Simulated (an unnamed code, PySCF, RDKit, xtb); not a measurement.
# Solving C3H2FSn+, step by step

Only the formula C3H2FSn+ is given (charge +1). Aim: find the structure of lowest free energy at 298.15 K, then its properties.

The funnel: GFN2-xTB relaxations, single points with a density functional, relaxations at BLYP-D3(BJ)/def2-SVP, harmonic vibrations, and a last energy at a higher level. All values are calculated.

6 further runs of the same task are left out: 6 set aside as unsound or not needed.

### 1 Candidates

All bonding patterns within simple valence rules are listed by program: one Lewis structure each, at most two rings and one unusual centre or charged pair. O–O, O–halogen and N–halogen bonds and N–N–N chains are not drawn. That gives 131 candidates, of which 4 could not be built in three dimensions.

c025 FC[C+]=[C]=[Sn]; c032 F[C@]12[CH]=[Sn]1[CH+]2; c052 FC1=C[C]1=[SnH+]; c057 F/[C+]=C\[CH]=[Sn]; c064 [CH+]=[C]1[Sn][C@@H]1F (triplet); c077 C#[C][Sn](=[CH+])[F]; c086 FC=C=[C]=[SnH+]; c091 [C+]#[Sn]/[CH]=C\F; c094 F[C@@H]1[C]2=[C+][Sn@@H]21; c106 F[C@@H]1[CH+][C]1=[Sn] (triplet); c123 F[C@@H]1[C+]=[CH][Sn]1 (triplet); c139 [C+]#[C][Sn][CH2]F; c142 F/C=[C]1[C+]=[SnH]/1; c149 F/C=[C]1[CH]=[Sn+]\1; c159 FC1=[CH][Sn+]=[CH]1; c162 [F][Sn+]=[C]1C=C1; c167 F/[C+]=[C]1[CH]=[SnH]\1; c201 [CH]#[Sn][C](=[CH+])F; c207 [F][Sn][C@@H]1[C+]=C1; c221 F/C=[C]1[C+]=[SnH]\1; c242 F[C]1=C[C+]=[SnH]1; c247 F[C+]=[Sn]1[CH]=[CH]1; c268 F/[C+]=[C]1/[CH2][Sn]1 (triplet); c299 F[C]1=[Sn]2[CH+][C@H]12; c301 F[C@H]1[C]2=[Sn+][C@@H]21; c307 [F][Sn][C@@H]1[C+]=C1 (triplet); c308 F/C=C\[C]#[Sn+]; c312 C#[C]/[SnH]=[C+]/F; c319 F[C@@H]1[C+]=[C]1[SnH]; c337 F[C@H]1[C]2=[C+][Sn@@H]21; c348 C#[C]/[Sn+]=[CH]\F; c352 C=[C+][C](F)=[Sn]; c353 F/C=[C+]/[CH]=[Sn]; c370 C=[C+][C](F)=[Sn] (triplet); c371 F/C=[C]1[CH]=[Sn+]/1; c378 F[C@]12C[C]1=[Sn+]2; c379 [CH+]=[C]1[CH]=[Sn]1[F]; c383 F[C]1=[C+][CH2][Sn]1; c391 [CH+]=[Sn]=[C]=CF; c410 F[C]1=C[CH]=[Sn+]1; and 87 more.

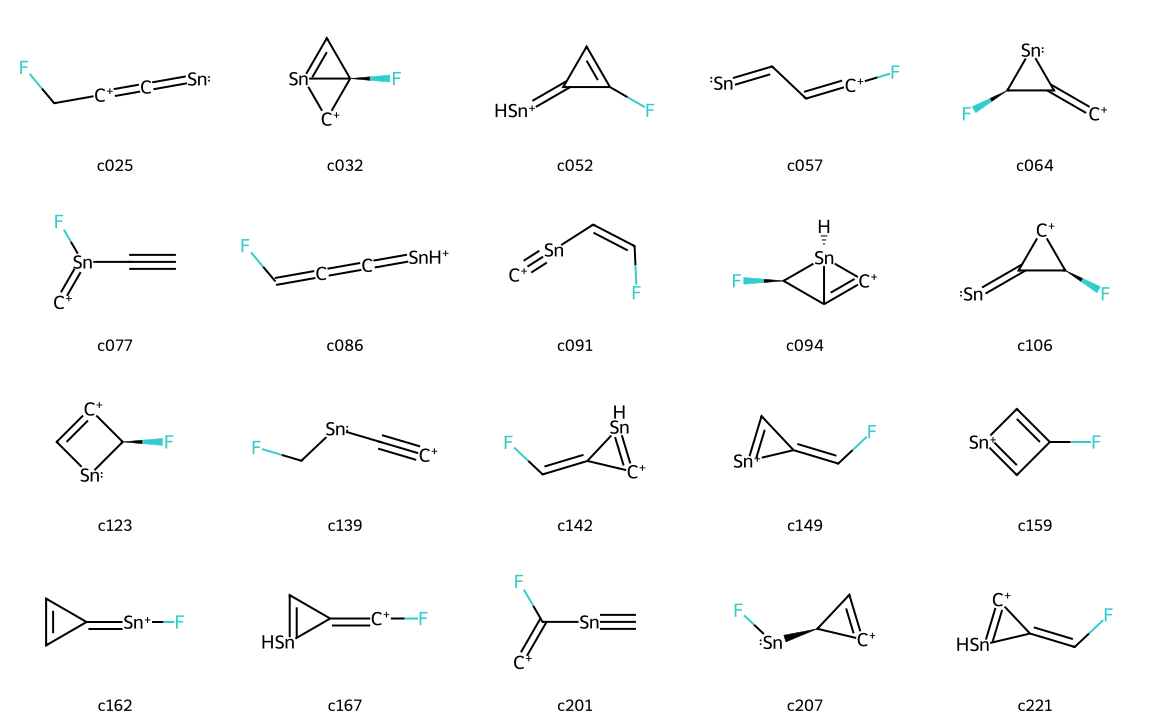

Structural formulas of the candidates (the first 20).

Candidates are built by distance geometry, with a force field where one applies, in up to four conformers (letters a to d). 10 starts with atoms placed at random are added, to find patterns that the rules miss.

### 2 Search with GFN2-xTB

All 147 starts are relaxed the same way. One of them, c816a (enumerated, embedded by distance geometry and UFF), in full:

Contents of start.xyz:

```xyz
7
c816a
C     -2.446331    -1.282929    -0.420921
C     -2.411376    -1.778445    -1.755114
C     -1.216720    -1.777794    -0.953791
F     -3.000279    -0.354072     0.449144
Sn    -2.596488    -3.106570    -0.247917
H     -2.346043    -4.697260    -0.885467
H     -4.215012    -2.888598     0.422565
```

The run is started by

```sh
$ xtb start.xyz --gfn 2 --opt --chrg 1
```

The log of the run, cut to the lines that bear on the results:

```text
* xtb version 6.7.1
[...]
          :  # basis functions                  28          :
[...]
          :  # electrons                        24          :
[...]
          :  Hamiltonian                  GFN2-xTB          :
[...]
          :  net charge                          1          :
          :  unpaired electrons                  0          :
[...]
   *** convergence criteria satisfied after 19 iterations ***
[...]
   *** GEOMETRY OPTIMIZATION CONVERGED AFTER 37 ITERATIONS ***
[...]
   *** convergence criteria satisfied after 3 iterations ***
[...]
         ::                     SUMMARY                     ::
         :::::::::::::::::::::::::::::::::::::::::::::::::::::
         :: total energy             -13.708235492602 Eh    ::
         :: gradient norm              0.000657742835 Eh/a0 ::
         :: HOMO-LUMO gap              1.854949682325 eV    ::
         ::.................................................::
         :: SCC energy               -13.845891871022 Eh    ::
         :: -> isotropic ES            0.062101301736 Eh    ::
         :: -> anisotropic ES         -0.009506689642 Eh    ::
         :: -> anisotropic XC         -0.012702501969 Eh    ::
         :: -> dispersion             -0.003897923700 Eh    ::
         :: repulsion energy           0.137656378419 Eh    ::
         :: add. restraining           0.000000000000 Eh    ::
         :: total charge               1.000000000000 e     ::
         :::::::::::::::::::::::::::::::::::::::::::::::::::::
[...]
        12        2.0000           -0.5591585             -15.2155 (HOMO)
        13                         -0.4909903             -13.3605 (LUMO)
[...]
          | TOTAL ENERGY              -13.708235492602 Eh   |
          | GRADIENT NORM               0.000657742835 Eh/α |
          | HOMO-LUMO GAP               1.854949682325 eV   |
           -------------------------------------------------
[...]
```

### 3 Distinct minima at GFN2-xTB

147 of the 147 relaxations converged; 82 ended on a minimum already found. 65 distinct structures remain, the lowest 22 here:

```
label             start               SMILES after     spin  energy (kcal/mol)           note
c725a             drawn     [F][Sn][C]1[CH][CH]1 ‡  singlet                0.0  bonds changed
 c067  random and drawn       [F][CH2][C][C][Sn] ‡  singlet                9.3               
c700a             drawn       [CH2][C][C][Sn][F] ‡  singlet               11.6               
c337a  drawn and random       [F][CH][C][CH][Sn] ‡  singlet               18.7  bonds changed
c921a             drawn     [F][CH][C]1[CH][Sn]1 ‡  singlet               19.9  bonds changed
c986a             drawn       [CH][C][CH][Sn][F] ‡  singlet               20.7               
 c332  random and drawn     [F][C][C]1[CH2][Sn]1 ‡  singlet               20.8               
c874a             drawn       [F][C][C][CH2][Sn] ‡  singlet               21.1  bonds changed
c301a             drawn     [F][CH]1[CH][C]1[Sn] ‡  singlet               26.1  bonds changed
c920a  drawn and random     [F][C]1[CH2][C]1[Sn] ‡  singlet               30.1               
c032a             drawn   F[C+]1[C@H]2[Sn][C@@H]12  singlet               35.9  bonds changed
c410a             drawn     [F][C]1[CH][CH][Sn]1 ‡  singlet               37.6               
c299a             drawn     [F][C]1[CH][CH][Sn]1 ‡  singlet               38.0  bonds changed
c983a             drawn     [F][C]1[CH][CH]1[Sn] ‡  singlet               40.6  bonds changed
c086a             drawn       [F][CH][C][C][SnH] ‡  singlet               44.1               
c766a             drawn     [F][C]1[CH][C]1[SnH] ‡  singlet               45.6  bonds changed
c411a             drawn     [F][C]1[CH][C]1[SnH] ‡  singlet               46.6  bonds changed
c864a             drawn       [CH2][C][C][Sn][F] ‡  triplet               47.3  bonds changed
c308a             drawn       [F][CH][CH][C][Sn] ‡  singlet               51.0               
 c849            random  [CH]1[C]2[Sn][C]12.[FH] ‡  singlet               51.7     fell apart
c910a             drawn       [F][CH][CH][C][Sn] ‡  singlet               51.7               
c820a  drawn and random     [CH][C][C]([F])[SnH] ‡  singlet               55.5  bonds changed
```

‡ marks the bonded skeleton alone, with all bonds drawn single: no Lewis structure was assigned that passes a check against the bond lengths.

GFN2-xTB has no spin polarisation, so it can't rank spin states and is rough for open shells.

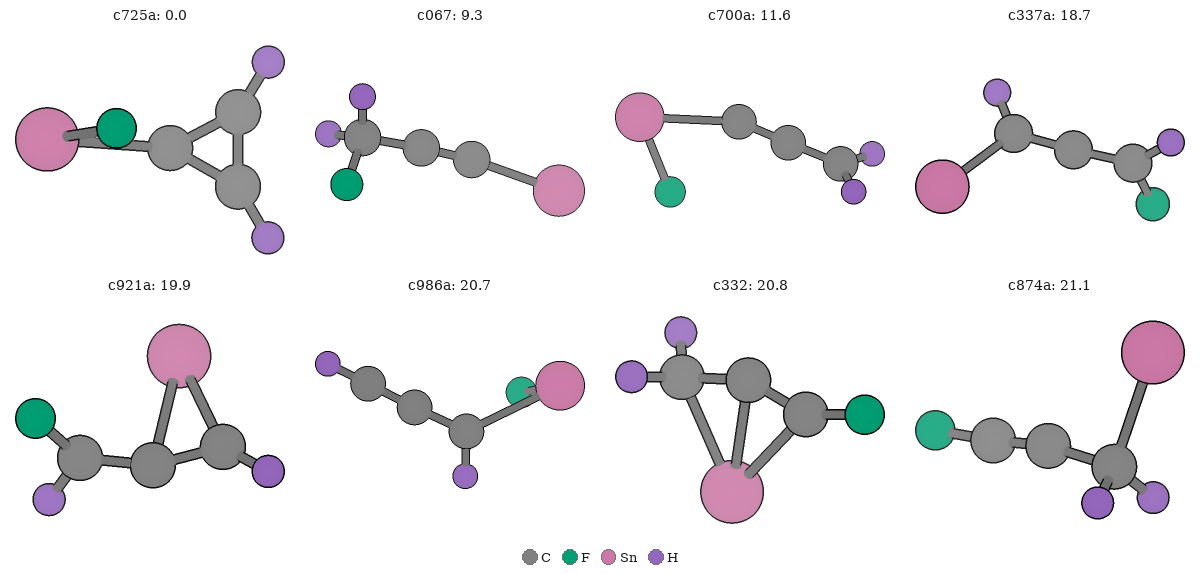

The 8 lowest minima that did not fall apart, with their GFN2-xTB energies in kcal/mol.

### 4 Single points on the low minima

A choice of the minima (the low ones first, few conformers of a pattern, up to a cap) and the lowest that fell apart get a single point at r2SCAN-D4/def2-SVP on the tight-binding geometry, and one at HF/STO-3G for comparison. The lowest singlets are also tried as triplets at the same geometry (label ending in t). The first, c725a:

Contents of input.yaml:

```yaml
crystal:
  periodic: [false, false, false]
  atoms:
    - {symbol: C, position_ang: [-3.029143, -3.140160, -1.222519]}
    - {symbol: C, position_ang: [-2.210179, -3.383029, -0.171690]}
    - {symbol: C, position_ang: [-3.046149, -2.253336, -0.131953]}
    - {symbol: F, position_ang: [-1.642603, 0.216132, -0.646192]}
    - {symbol: Sn, position_ang: [-3.259783, 0.113579, 0.578687]}
    - {symbol: H, position_ang: [-3.399648, -3.424175, -2.184787]}
    - {symbol: H, position_ang: [-1.467713, -3.996412, 0.293687]}
basis:
  gaussian:
    orbitals: def2-SVP
total_charge: 1
hamiltonian:
  xc: {name: r2SCAN}
  dispersion: d4
scf:
  lower_state_search: "off"
```

The run is started by

```sh
$ dft run input.yaml --threads 1 --pin off --max-ram 2610MiB --events-out events.jsonl --progress --plain --runs-dir runs
```

The log of the run, cut to the lines that bear on the results:

```text
Warning: RAYON_NUM_THREADS=1 ignored (pool sized by the plan → 1); use --threads N
Functional definition: r2SCAN
  name "r2SCAN"
[...]
1029 factors; their error is unknown
[...]
mean field -11677.12546165 eV, -429.1264456756 hartree, gradient 5.1e-6 eV, S^2 0.000000; 0 other end points of the search recorded, 0 dependent functions left out
reference -11677.12547203 eV, -429.1264460571 hartree; 25, 25 occupied and 67, 67 virtual orbitals, 1029 factors
Total energy: -11677.16077661 eV, -429.1277434765 hartree
Checks for a lower state left out: stability, starts, cluster_reference, orbital_swaps, neighbouring_geometries, increment
```

It took 2.5 s on 1 thread of Arm Neoverse V1, shared host.

Relative energies in kcal/mol, each column from its lowest structure that stays in one piece:

```
 label                     SMILES     spin  GFN2-xTB  HF/STO-3G  r2SCAN-D4/def2-SVP
 c725a     [F][Sn][C]1[CH][CH]1 ‡  singlet       0.0       19.8                 0.0
 c921a     [F][CH][C]1[CH][Sn]1 ‡  singlet      19.9       18.6                 5.5
  c067       [F][CH2][C][C][Sn] ‡  singlet       9.3        0.0                13.1
  c332     [F][C][C]1[CH2][Sn]1 ‡  singlet      20.8       11.3                13.6
 c337a       [F][CH][C][CH][Sn] ‡  singlet      18.7       17.9                19.2
 c700a       [CH2][C][C][Sn][F] ‡  singlet      11.6       49.8                22.0
 c874a       [F][C][C][CH2][Sn] ‡  singlet      21.1       15.1                31.8
 c986a       [CH][C][CH][Sn][F] ‡  singlet      20.7       60.7                31.8
 c864a       [CH2][C][C][Sn][F] ‡  triplet      47.3       50.6                49.8
  c849  [CH]1[C]2[Sn][C]12.[FH] ‡  singlet      51.7      100.9                59.0
c921at     [F][CH][C]1[CH][Sn]1 ‡  triplet         –          –                64.9
 c067t       [F][CH2][C][C][Sn] ‡  triplet         –          –                73.5
c725at     [F][Sn][C]1[CH][CH]1 ‡  triplet         –          –                74.2
```

‡ marks the bonded skeleton alone, with all bonds drawn single: no Lewis structure was assigned that passes a check against the bond lengths.

### 5 Third filter: density-functional geometries

5 candidates are relaxed at BLYP-D3(BJ)/def2-SVP (chosen among the lowest in one piece). The first, c725a:

input.yaml: that of step 4 with these lines changed.

```diff
@@ -15,5 +15,7 @@
 hamiltonian:
-  xc: {name: r2SCAN}
-  dispersion: d4
+  xc: {name: BLYP}
+  dispersion: d3bj
 scf:
   lower_state_search: "off"
+relax:
+  f_tol: 0.003
```

The run is started by

```sh
$ dft run input.yaml --threads 1 --pin off --max-ram 2610MiB --events-out events.jsonl --progress --plain --runs-dir runs
```

The log of the run, cut to the lines that bear on the results:

```text
Warning: RAYON_NUM_THREADS=1 ignored (pool sized by the plan → 1); use --threads N
[...]
Functional definition: BLYP
  name "BLYP"
[...]
1029 factors; their error is unknown
[...]
mean field -11675.69934066 eV, -429.0740366961 hartree, gradient 5.2e-6 eV, S^2 0.000000; 0 other end points of the search recorded, 0 dependent functions left out
[...]
reference -11675.69965923 eV, -429.0740484031 hartree; 25, 25 occupied and 67, 67 virtual orbitals, 1029 factors
[...]
Atom 3 at    -1.671802     0.328830    -0.602602 Å, force    -0.000059    -0.000313    -0.000029 eV/Å
Atom 4 at    -3.242503     0.065612     0.558157 Å, force    -0.000222    -0.000198     0.000145 eV/Å
Atom 5 at    -3.460548    -3.460083    -2.189058 Å, force    -0.000434     0.000860     0.000460 eV/Å
Atom 6 at    -1.490835    -4.046741     0.343622 Å, force    -0.000383     0.000890     0.000528 eV/Å
Dipole moment:    -0.306692    -1.224597    -0.045053 e Å
Checks for a lower state left out: stability, starts, cluster_reference, orbital_swaps, neighbouring_geometries, increment
```

It took 17 s on 1 thread of Arm Neoverse V1, shared host.

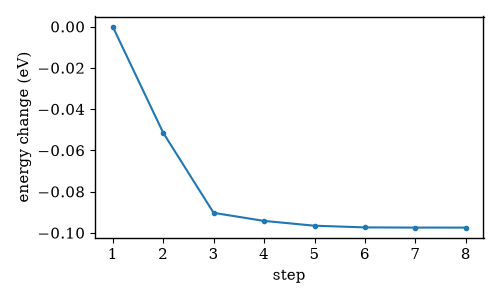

Energy along the run, all evaluated steps.

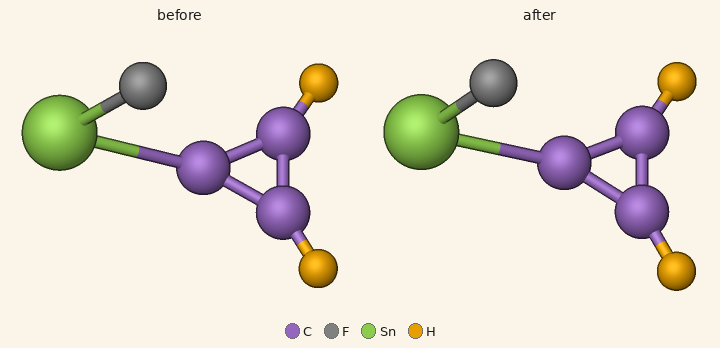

Before and after, at one scale.

After the run. Bond lengths: C1–C2 1.356 Å, C1–C3 1.404 Å, C2–C3 1.404 Å, C3–Sn5 2.408 Å, F4–Sn5 1.971 Å, C1–H6 1.098 Å, C2–H7 1.098 Å. Angles: C1–C2–C3 61.1°, C2–C1–C3 61.1°, C1–C3–C2 57.8°, C1–C3–Sn5 149.5°, C2–C3–Sn5 149.5°, C3–Sn5–F4 80.9°, C1–C2–H7 150.1°, C3–C2–H7 148.7°, C2–C1–H6 150.1°, C3–C1–H6 148.7°.

### 6 After refinement

```
label     spin  r2SCAN-D4/def2-SVP (kcal/mol)  BLYP-D3(BJ)/def2-SVP, relaxed (kcal/mol)  time                                  note
c725a  singlet                            0.0                                       0.0  17 s                                      
c921a  singlet                            5.5                                       3.8  26 s                                      
c337a  singlet                           19.2                                       3.8  43 s                 same minimum as c921a
 c332  singlet                           13.6                                       7.0  25 s  rearranged to [CH2][C]1[Sn][C]1[F] ‡
 c067  singlet                           13.1                                      11.3  14 s
```

‡ marks the bonded skeleton alone, with all bonds drawn single: no Lewis structure was assigned that passes a check against the bond lengths.

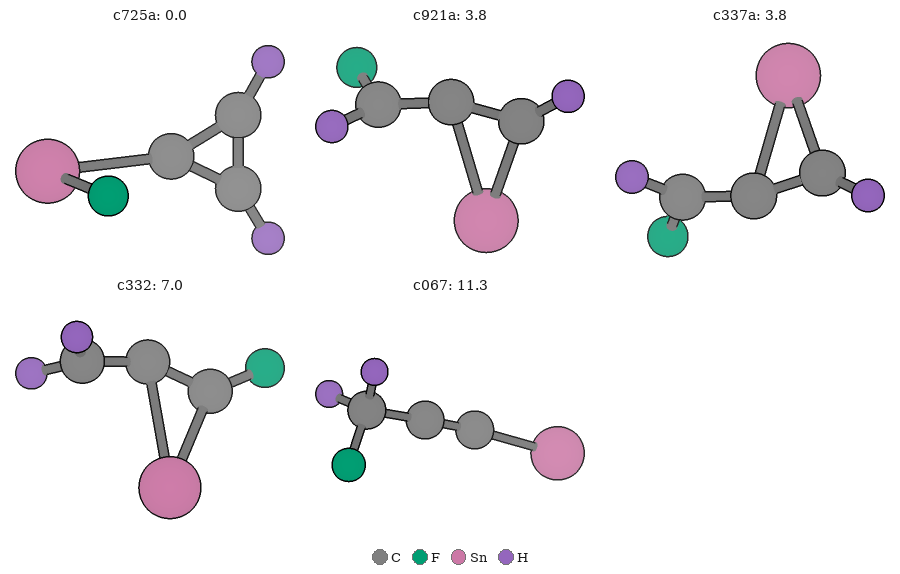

The relaxed structures, with energies at BLYP-D3(BJ)/def2-SVP in kcal/mol.

### 7 Are they minima? Harmonic frequencies

The lowest few in one piece go on as finalists (c067 drops out). Harmonic vibrations at BLYP-D3(BJ)/def2-SVP test each finalist and give the zero-point energy and the thermal terms. The first, c725a:

Contents of input.yaml:

```yaml
crystal:
  periodic: [false, false, false]
  atoms:
    - symbol: C
      position_ang: [-3.032227, -3.155011, -1.224624]
    - symbol: C
      position_ang: [-2.213152, -3.398960, -0.171452]
    - symbol: C
      position_ang: [-2.944151, -2.201047, -0.198810]
    - symbol: F
      position_ang: [-1.671802, 0.328830, -0.602602]
    - symbol: Sn
      position_ang: [-3.242503, 0.065612, 0.558157]
    - symbol: H
      position_ang: [-3.460548, -3.460083, -2.189058]
    - symbol: H
      position_ang: [-1.490835, -4.046741, 0.343622]
basis:
  gaussian:
    orbitals: def2-SVP
total_charge: 1
hamiltonian:
  xc: {name: BLYP}
  dispersion: d3bj
scf:
  lower_state_search: "off"
phonons: {}
```

The run is started by

```sh
$ dft run input.yaml --threads 1 --pin off --max-ram 2610MiB --events-out events.jsonl --progress --plain --runs-dir runs
```

The log of the run, cut to the lines that bear on the results:

```text
Warning: RAYON_NUM_THREADS=1 ignored (pool sized by the plan → 1); use --threads N
Functional definition: BLYP
  name "BLYP"
[...]
1029 factors; their error is unknown
[...]
mean field -11675.79646875 eV, -429.0776060874 hartree, gradient 2.6e-6 eV, S^2 0.000000; 0 other end points of the search recorded, 0 dependent functions left out
[...]
reference -11675.79678747 eV, -429.0776178001 hartree; 25, 25 occupied and 67, 67 virtual orbitals, 1029 factors
[...]
Atom 5 at    -3.460548    -3.460083    -2.189058 Å, force    -0.000425     0.000865     0.000465 eV/Å
Atom 6 at    -1.490835    -4.046741     0.343622 Å, force    -0.000369     0.000891     0.000526 eV/Å
Dipole moment:    -0.306688    -1.224590    -0.045055 e Å
Vibrations: 48.10 74.07 153.21 229.61 295.40 599.68 820.30 899.65 942.17 985.60 1152.81 1311.24 1625.26 3164.36 3197.76 cm⁻¹, zero-point energy 0.960830 eV
Checks for a lower state left out: stability, starts, cluster_reference, orbital_swaps, neighbouring_geometries, increment
```

Wall time 76 s (1 thread of Arm Neoverse V1, shared host).

### 8 Zero-point energy and free-energy terms

At 298.15 K and 1 atm, ideal gas, rigid rotor and harmonic oscillator:

```
label                  SMILES     spin  point group  lowest mode (cm⁻¹)  zero-point (kcal/mol)  G − E (kcal/mol)
c725a  [F][Sn][C]1[CH][CH]1 ‡  singlet           Cs                  48                   22.2               1.4
c921a  [F][CH][C]1[CH][Sn]1 ‡  singlet           C1                  77                   23.1               3.1
 c332  [CH2][C]1[Sn][C]1[F] ‡  singlet           Cs                 105                   23.1               3.6
```

Chiral structures get −RT ln 2 for their mirror image.

‡ marks the bonded skeleton alone, with all bonds drawn single: no Lewis structure was assigned that passes a check against the bond lengths.

### 9 The final energy

Each finalist gets a single point at CCSD(T)/def2-SVP + MP2/def2-TZVPP - MP2/def2-SVP.

c725a, CCSD(T)/def2-SVP:

Contents of input.yaml:

```yaml
crystal:
  periodic: [false, false, false]
  atoms:
    - {symbol: C, position_ang: [-3.032227, -3.155011, -1.224624]}
    - {symbol: C, position_ang: [-2.213152, -3.398960, -0.171452]}
    - {symbol: C, position_ang: [-2.944151, -2.201047, -0.198810]}
    - {symbol: F, position_ang: [-1.671802, 0.328830, -0.602602]}
    - {symbol: Sn, position_ang: [-3.242503, 0.065612, 0.558157]}
    - {symbol: H, position_ang: [-3.460548, -3.460083, -2.189058]}
    - {symbol: H, position_ang: [-1.490835, -4.046741, 0.343622]}
basis:
  gaussian:
    orbitals: def2-SVP
total_charge: 1
correlation:
  method: ccsd_t
  frozen_orbitals: {H: 0, Sn: 4, C: 1, F: 1}
```

The run is started by

```sh
$ dft run input.yaml --threads 1 --pin off --max-ram 2610MiB --events-out events.jsonl --progress --plain --runs-dir runs
```

The log of the run, cut to the lines that bear on the results:

```text
Warning: RAYON_NUM_THREADS=1 ignored (pool sized by the plan → 1); use --threads N
Functional definition: HF
  name "HF"
[...]
1009 factors; integrals over basis functions are off by at most 1.2e-3 eV
[...]
mean field -11621.87464708 eV, -427.0960156906 hartree, gradient 1.9e-6 eV, S^2 0.000000; 0 other end points of the search recorded, 0 dependent functions left out
8 core orbitals not correlated: weight in the atoms' cores, before any rotation towards them, 1.000 or more for the frozen orbitals, at most 0.000 for the correlated occupied ones
reference -11621.87464708 eV, -427.0960156906 hartree; 17, 17 occupied and 67, 67 virtual orbitals, 1009 factors
second order -16.92383664 eV of doubles, -0.00000000 eV of singles
cycle   1  -17.09812883 eV  change   -1.7e-1 eV  update   1.2e-1
[...]
cycle  11  -17.73765489 eV  change    3.2e-5 eV  update   1.7e-5
perturbative correction -0.64813277 eV, -0.0238184400 hartree
Total energy: -11640.26043474 eV, -427.7716809247 hartree
```

Run time: 14 s. Hardware: 1 thread of Arm Neoverse V1, shared host.

### 10 c725a at MP2/def2-TZVPP

input.yaml: that of step 9 with these lines changed.

```diff
@@ -11,7 +11,4 @@
 basis:
-  gaussian:
-    orbitals: def2-SVP
+  gaussian: {orbitals: def2-TZVPP}
 total_charge: 1
-correlation:
-  method: ccsd_t
-  frozen_orbitals: {H: 0, Sn: 4, C: 1, F: 1}
+correlation: {method: mp2, frozen_orbitals: {H: 0, Sn: 4, C: 1, F: 1}}
```

The run is started by

```sh
$ dft run input.yaml --threads 1 --pin off --max-ram 2610MiB --events-out events.jsonl --progress --plain --runs-dir runs
```

The log of the run, cut to the lines that bear on the results:

```text
Warning: RAYON_NUM_THREADS=1 ignored (pool sized by the plan → 1); use --threads N
Functional definition: HF
  name "HF"
[...]
1418 factors; integrals over basis functions are off by at most 9.0e-4 eV
[...]
mean field -11629.16353192 eV, -427.3638772679 hartree, gradient 1.8e-6 eV, S^2 0.000000; 0 other end points of the search recorded, 0 dependent functions left out
8 core orbitals not correlated: weight in the atoms' cores, before any rotation towards them, 1.000 or more for the frozen orbitals, at most 0.000 for the correlated occupied ones
reference -11629.16353192 eV, -427.3638772679 hartree; 17, 17 occupied and 177, 177 virtual orbitals, 1418 factors
second order -26.34921096 eV of doubles, -0.00000000 eV of singles
Total energy: -11655.51274288 eV, -428.3321929105 hartree
```

Run time: 7.8 s. Hardware: 1 thread of Arm Neoverse V1, shared host.

(Part 1 of 2 ends here.)
